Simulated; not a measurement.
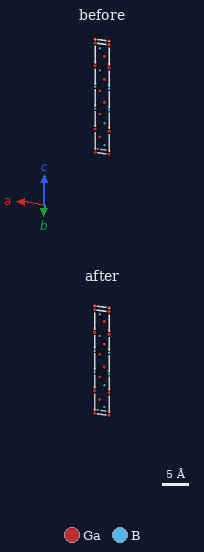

The structure of solid Ga₃B₂ (built on the tetradymite_166 type) (coarse preliminary run) before (top) and after (bottom) a relaxation, at one scale.

The picture is a ball-and-stick view of the conventional cell (3 times the calculation's cell), seen from a free direction. Lengths and directions refer to the drawn axes.

Case: tetradymite type (R-3m, No. 166).

Method: DFT PBE, scalar-relativistic, plane waves, PAW.

Input file:
```yaml
crystal:
  lattice:
    - [1.6067333093, 0.9276479086, 7.4480239129]
    - [-1.6067333093, 0.9276479086, 7.4480239129]
    - [0.0, -1.8552958172, 7.4480239129]
  atoms:
    - { symbol: Ga, position: [0.0, 0.0, 0.0] }
    - { symbol: Ga, position: [0.2095, 0.2095, 0.2095] }
    - { symbol: Ga, position: [0.7905, 0.7905, 0.7905] }
    - { symbol: B, position: [0.4, 0.4, 0.4] }
    - { symbol: B, position: [0.6, 0.6, 0.6] }
basis:
  ecutwfc: 420
kpoints:
  mp_grid: { grid: [6, 6, 6] }
hamiltonian:
  xc: pbe
scf:
  occupations: { method: gaussian, width: 0.1 }
  lower_state_search: "off"
output:
  forces: true
  stress: true
  eigenvalues: true
relax:
  adjacent_minimum: "off"
  f_tol: 0.04
  max_steps: 70
  cell: { stress_tol: 0.4 }
```

Command:
```bash
dft run input.yaml --threads 1 --pin off --max-ram 2560MiB --backend cpu --events-out ev --progress --plain --runs-dir out
```

What changed between the two?

The largest moves relative to the cell, 0.18 Å, are those of Ga2 and Ga3. Ga3 goes along −c. Largest moves by element: Ga 0.18 Å, B 0.09 Å. The volume changes by +0.8 %, with a = b 3.213 → 3.315 Å (+3.2 %), c 22.344 → 21.160 Å (−5.3 %). Among the contacts that change: Ga1–B4 2.379 → 2.324 Å, Ga2–B5 2.252 → 2.217 Å. Among the angles between lasting bonds that change: B4–Ga1–B4 85.0° → 91.0°, Ga1–B4–Ga1 85.0° → 91.0°, B4–Ga1–B5 95.0° → 89.0°. The space group stays R-3m (No. 166). After 5 accepted moves (6 points after the start) the energy has fallen by 62.7 meV per atom. Largest force component: 1.1 eV/Å at the start, 0.0027 eV/Å at the end. Pressure: −0.46 GPa at the start and 0.10 GPa at the end. At 1 point the geometry stayed and the basis and grid were re-selected for the new cell (energy shift of 0.2 meV per atom at most each time).

Timing: the PBE cell relaxation behind this (5 atoms in its input) took 32 s (wall time) on one thread of Intel Xeon Platinum 8259CL (Skylake/Cascade Lake), with a peak memory of 0.43 GiB. The host was shared with other jobs. The program was a development build.
